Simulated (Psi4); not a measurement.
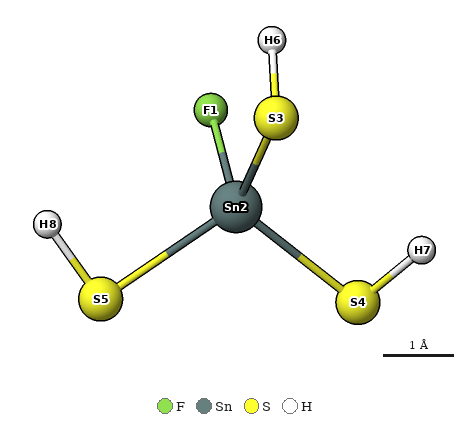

*The structure (ball-and-stick view, seen at a tilt; atoms are numbered from 1 in the order of the input). Sticks mark near contacts.*

**Single-point calculation, with input and output: SnH₃S₃F**

SnH₃S₃F, computed with MP2/def2-SVPD, RHF, core potentials def2 (Psi4 1.11).

The geometry comes from this level: PBE0-D4/def2-TZVP.

## Output
```
=> Loading Basis Set <=

    Name: DEF2-SVPD
    Role: ORBITAL
    Keyword: BASIS

    !!!  WARNING: ECP capability is in beta. Please check occupations closely.  !!!

         ---------------------------------------------------------
                                   SCF
                              RHF Reference
                        1 Threads,   1525 MiB Core
         ---------------------------------------------------------

  ==> Geometry <==

    Molecular point group: c1
    Full point group: C1

    Geometry (in Angstrom), charge = 0, multiplicity = 1:

       Center              X                  Y                   Z               Mass
    ------------   -----------------  -----------------  -----------------  -----------------
         F           -1.141961862189    -0.152514868814     1.672101706122    18.998403162730
         SN          -0.067961862189    -0.010514868814     0.085301706122   119.902201630000
         S            2.104938137811     0.182085131186     1.042101706122    31.972071174400
         S           -0.723861862189     1.886385131186    -1.180898293878    31.972071174400
         S           -0.494061862189    -1.943114868814    -1.223298293878    31.972071174400
         H            1.554738137811     0.241985131186     2.268901706122     1.007825032230
         H            0.172138137811     2.663985131186    -0.547698293878     1.007825032230
         H           -0.253861862189    -2.756714868814    -0.179398293878     1.007825032230

  Running in c1 symmetry.

  Rotational constants: A =      0.04736  B =      0.04406  C =      0.03213 [cm^-1]
  Rotational constants: A =   1419.78603  B =   1320.82646  C =    963.26078 [MHz]
  Nuclear repulsion =  507.183482758122864

  Charge       = 0
  Multiplicity = 1
  Electrons    = 82
  Nalpha       = 41
  Nbeta        = 41

  ==> Algorithm <==

  SCF Algorithm Type is DF.
  DIIS enabled.
  MOM disabled.
  Fractional occupation disabled.
  Guess Type is SADNO.
  Energy threshold   = 1.00e-08
  Density threshold  = 1.00e-08
  Integral threshold = 1.00e-12

  ==> Primary Basis <==

  Basis Set: DEF2-SVPD
    Blend: DEF2-SVPD
    Number of shells: 66
    Number of basis functions: 160
    Number of Cartesian functions: 171
    Spherical Harmonics?: true
    Max angular momentum: 2

  Core potential: DEF2-SVPD
    Number of shells: 4
    Number of ECP primitives: 18
    Number of ECP core electrons: 28
    Max angular momentum: 3

   => Loading Basis Set <=

    Name: (DEF2-SVPD AUX)
    Role: JKFIT
    Keyword: DF_BASIS_SCF

  ==> Integral Setup <==

  DFHelper Memory: AOs need 0.146 GiB; user supplied 1.118 GiB.
  SCF_SUBTYPE=INCORE selected. In-core MEM_DF algorithm will be used.
  Using in-core AOs.

  ==> MemDFJK: Density-Fitted J/K Matrices <==

    J tasked:                   Yes
    K tasked:                   Yes
    wK tasked:                   No
    Memory [MiB]:              1144
    Algorithm:                 Core
    Schwarz Cutoff:           1E-12
    Mask sparsity (%):       2.9687
    Fitting Condition:        1E-10

   => Auxiliary Basis Set <=

  Basis Set: (DEF2-SVPD AUX)
    Blend: DEF2-UNIVERSAL-JKFIT
    Number of shells: 203
    Number of basis functions: 733
    Number of Cartesian functions: 927
    Spherical Harmonics?: true
    Max angular momentum: 5

  Minimum eigenvalue in the overlap matrix is 3.9816581051E-04.
  Reciprocal condition number of the overlap matrix is 4.9753926559E-05.
    Using symmetric orthogonalization.

  ==> Pre-Iterations <==

   -------------------------------------------------------
    Irrep   Nso     Nmo     Nalpha   Nbeta   Ndocc  Nsocc
   -------------------------------------------------------
     A        160     160      41      41      41       0
   -------------------------------------------------------
    Total     160     160      41      41      41       0
   -------------------------------------------------------

  ==> Iterations <==

                           Total Energy        Delta E     RMS |[F,P]|

   @DF-RHF iter   1: -1505.57765516762493   -1.50558e+03   1.25015e-02 DIIS/ADIIS
   @DF-RHF iter   2: -1506.65200234225313   -1.07435e+00   3.30117e-03 DIIS/ADIIS
   @DF-RHF iter   3: -1506.78280018697092   -1.30798e-01   1.33510e-03 DIIS/ADIIS
   @DF-RHF iter   4: -1506.80582303219444   -2.30228e-02   2.80389e-04 DIIS/ADIIS
   @DF-RHF iter   5: -1506.80780569265448   -1.98266e-03   1.08035e-04 DIIS/ADIIS
   @DF-RHF iter   6: -1506.80821486955529   -4.09177e-04   3.28795e-05 DIIS
   @DF-RHF iter   7: -1506.80824751637647   -3.26468e-05   7.47395e-06 DIIS
   @DF-RHF iter   8: -1506.80825001049607   -2.49412e-06   1.65504e-06 DIIS
   @DF-RHF iter   9: -1506.80825014540801   -1.34912e-07   5.71483e-07 DIIS
   @DF-RHF iter  10: -1506.80825016101812   -1.56101e-08   1.47815e-07 DIIS
   @DF-RHF iter  11: -1506.80825016230756   -1.28944e-09   4.58221e-08 DIIS
   @DF-RHF iter  12: -1506.80825016244057   -1.33014e-10   1.47766e-08 DIIS
   @DF-RHF iter  13: -1506.80825016245535   -1.47793e-11   4.45717e-09 DIIS
  Energy and wave function converged.

  ==> Post-Iterations <==

    Orbital Energies [Eh]
    ---------------------

    Doubly Occupied:

       1A    -91.957828     2A    -91.957333     3A    -91.957290
       4A    -26.257472     5A     -8.989781     6A     -8.989312
       7A     -8.989294     8A     -6.677223     9A     -6.676754
      10A     -6.676727    11A     -6.676649    12A     -6.676192
      13A     -6.676187    14A     -6.674375    15A     -6.673917
      16A     -6.673871    17A     -5.948228    18A     -4.138636
      19A     -4.138422    20A     -4.138260    21A     -1.524982
      22A     -1.409323    23A     -1.408113    24A     -1.402934
      25A     -1.402498    26A     -1.387434    27A     -0.999825
      28A     -0.974258    29A     -0.973017    30A     -0.691261
      31A     -0.625090    32A     -0.622255    33A     -0.600572
      34A     -0.575391    35A     -0.555914    36A     -0.521715
      37A     -0.462613    38A     -0.448370    39A     -0.411404
      40A     -0.406805    41A     -0.397121

    Virtual:

      42A      0.031065    43A      0.069539    44A      0.075549
      45A      0.080343    46A      0.088954    47A      0.096290
      48A      0.103152    49A      0.105700    50A      0.118329
      51A      0.119638    52A      0.122564    53A      0.126807
      54A      0.138585    55A      0.138818    56A      0.151671
      57A      0.154436    58A      0.171459    59A      0.186490
      60A      0.200463    61A      0.209178    62A      0.217950
      63A      0.239684    64A      0.260830    65A      0.263927
      66A      0.279898    67A      0.297408    68A      0.310784
      69A      0.314692    70A      0.320616    71A      0.328878
      72A      0.332651    73A      0.341202    74A      0.352981
      75A      0.358310    76A      0.362597    77A      0.376875
      78A      0.382283    79A      0.388701    80A      0.395391
      81A      0.400473    82A      0.415984    83A      0.419062
      84A      0.424664    85A      0.435597    86A      0.447671
      87A      0.456017    88A      0.465205    89A      0.477470
      90A      0.490742    91A      0.503007    92A      0.507225
      93A      0.547923    94A      0.577982    95A      0.594259
      96A      0.613415    97A      0.625166    98A      0.634928
      99A      0.647757   100A      0.671851   101A      0.723757
     102A      0.734904   103A      0.811732   104A      0.835348
     105A      0.842396   106A      0.861406   107A      0.910736
     108A      0.916712   109A      0.940603   110A      0.965040
     111A      0.982471   112A      0.988332   113A      1.015081
     114A      1.026745   115A      1.039369   116A      1.044072
     117A      1.046510   118A      1.080695   119A      1.091521
     120A      1.100246   121A      1.107741   122A      1.155908
     123A      1.162913   124A      1.165389   125A      1.205729
     126A      1.221662   127A      1.232532   128A      1.240408
     129A      1.259497   130A      1.275602   131A      1.286223
     132A      1.313082   133A      1.457791   134A      1.465419
     135A      1.471890   136A      1.475255   137A      1.504174
     138A      1.536765   139A      1.824139   140A      1.857272
     141A      1.944010   142A      1.961212   143A      1.967987
     144A      2.018609   145A      2.028477   146A      2.036997
     147A      2.221390   148A      2.266245   149A      2.530640
     150A      2.542569   151A      2.549137   152A      3.770761
     153A      3.778317   154A      3.808147   155A      3.823856
     156A      3.827334   157A     16.060505   158A     16.196988
     159A     16.295028   160A     52.839437

    Final Occupation by Irrep:
              A
    DOCC [    41 ]
    NA   [    41 ]
    NB   [    41 ]

  @DF-RHF Final Energy: -1506.80825016245535

   => Energetics <=

    Nuclear Repulsion Energy =            507.1834827581228637
    One-Electron Energy =               -3177.2941744564591318
    Two-Electron Energy =                1163.3024415358809165
    Total Energy =                      -1506.8082501624553515

Computation Completed

Properties will be evaluated at   0.000000,   0.000000,   0.000000 [a0]

Properties computed using the SCF density matrix

 Multipole Moments:

 ------------------------------------------------------------------------------------
     Multipole            Electronic (a.u.)      Nuclear  (a.u.)        Total (a.u.)
 ------------------------------------------------------------------------------------

 L = 1.  Multiply by 2.5417464519 to convert [e a0] to [Debye]
 Dipole X            :         -6.7603237            7.3556216            0.5952978
 Dipole Y            :         -0.9860254            1.0412027            0.0551774
 Dipole Z            :          6.2531635           -6.2855316           -0.0323681
 Magnitude           :                                                    0.5987251

 ------------------------------------------------------------------------------------

	total time  =          3 seconds =       0.05 minutes

  //>>>>>>>>>>>>>>>>>>>>>>>>>>>>>>>>>>>//
  //               DFMP2               //
  //<<<<<<<<<<<<<<<<<<<<<<<<<<<<<<<<<<<//

   => Loading Basis Set <=

    Name: (DEF2-SVPD AUX)
    Role: RIFIT
    Keyword: DF_BASIS_MP2

	 --------------------------------------------------------
	                          DF-MP2
	      2nd-Order Density-Fitted Moller-Plesset Theory
	              RMP2 Wavefunction,   1 Threads

	 --------------------------------------------------------

   => Auxiliary Basis Set <=

  Basis Set: (DEF2-SVPD AUX)
    Blend: DEF2-SVPD-RI
    Number of shells: 153
    Number of basis functions: 497
    Number of Cartesian functions: 594
    Spherical Harmonics?: true
    Max angular momentum: 4

	 --------------------------------------------------------
	                 NBF =   160, NAUX =   497
	 --------------------------------------------------------
	   CLASS    FOCC     OCC    AOCC    AVIR     VIR    FVIR
	   PAIRS      20      41      21     119     119       0
	 --------------------------------------------------------

	-----------------------------------------------------------
	 ==================> DF-MP2 Energies <====================
	-----------------------------------------------------------
	 Reference Energy          =   -1506.8082501624553515 [Eh]
	 Singles Energy            =      -0.0000000000000000 [Eh]
	 Same-Spin Energy          =      -0.1963155038067505 [Eh]
	 Opposite-Spin Energy      =      -0.5425800917777956 [Eh]
	 Correlation Energy        =      -0.7388955955845461 [Eh]
	 Total Energy              =   -1507.5471457580399601 [Eh]
	-----------------------------------------------------------
	 ================> DF-SCS-MP2 Energies <==================
	-----------------------------------------------------------
	 SCS Same-Spin Scale       =       0.3333333333333333 [-]
	 SCS Opposite-Spin Scale   =       1.2000000000000000 [-]
	 SCS Same-Spin Energy      =      -0.0654385012689168 [Eh]
	 SCS Opposite-Spin Energy  =      -0.6510961101333548 [Eh]
	 SCS Correlation Energy    =      -0.7165346114022716 [Eh]
	 SCS Total Energy          =   -1507.5247847738576183 [Eh]
	-----------------------------------------------------------

	total time  =          1 seconds =       0.02 minutes
```

## Standard output
```
total energy -1507.54714576 hartree = -41022.44730 eV
```

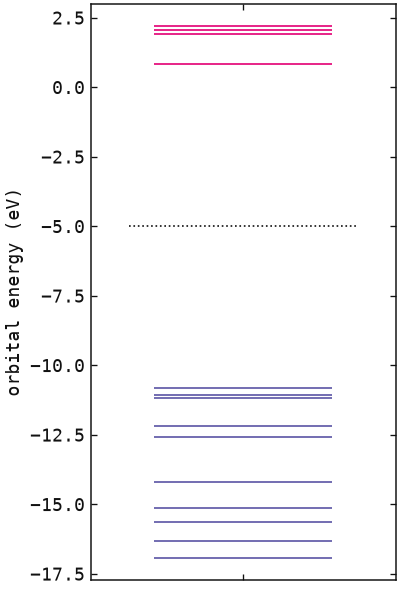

*Orbital energies near the frontier (SCF reference); the dotted line parts filled from empty levels, and levels within 0.02 eV of each other stand side by side.*

Highest filled −10.81 eV, lowest empty 0.85 eV, 11.66 eV apart.

This output came from the following input.

## The input (calc.py)
```python
import psi4

psi4.set_memory('1600 MB')
psi4.set_num_threads(1)
psi4.core.set_output_file('run.log', False)

m = psi4.geometry("""
0 1
F     -1.274200    -0.173600     1.423000
Sn    -0.200200    -0.031600    -0.163800
S      1.972700     0.161000     0.793000
S     -0.856100     1.865300    -1.430000
S     -0.626300    -1.964200    -1.472400
H      1.422500     0.220900     2.019800
H      0.039900     2.642900    -0.796800
H     -0.386100    -2.777800    -0.428500
units angstrom
symmetry c1
""")

psi4.set_options({
    'basis': 'def2-SVPD',
    'reference': 'rhf',
    'scf_type': 'df',
    'num_frozen_docc': 20,
    'guess': 'sadno',
})

E, wfn = psi4.energy("mp2", molecule=m, return_wfn=True)
print(f'total energy {E:.8f} hartree = {E * 27.211386:.5f} eV')
```

Command:
```bash
python calc.py
```

## Summary

```csv
quantity,value
outcome,converged
total energy,−1507.547146 hartree
SCF energy,−1506.808250 hartree
MP2 energy,−1507.547146 hartree
correlation energy,−0.738896 hartree
basis functions,160
HOMO of the SCF reference,−10.81 eV
LUMO of the SCF reference,0.85 eV
hardware,"1 thread of Intel Xeon (Sapphire Rapids), 16 GiB of memory available, shared host"
wall time,4.8 s
peak memory,0.38 GiB
```
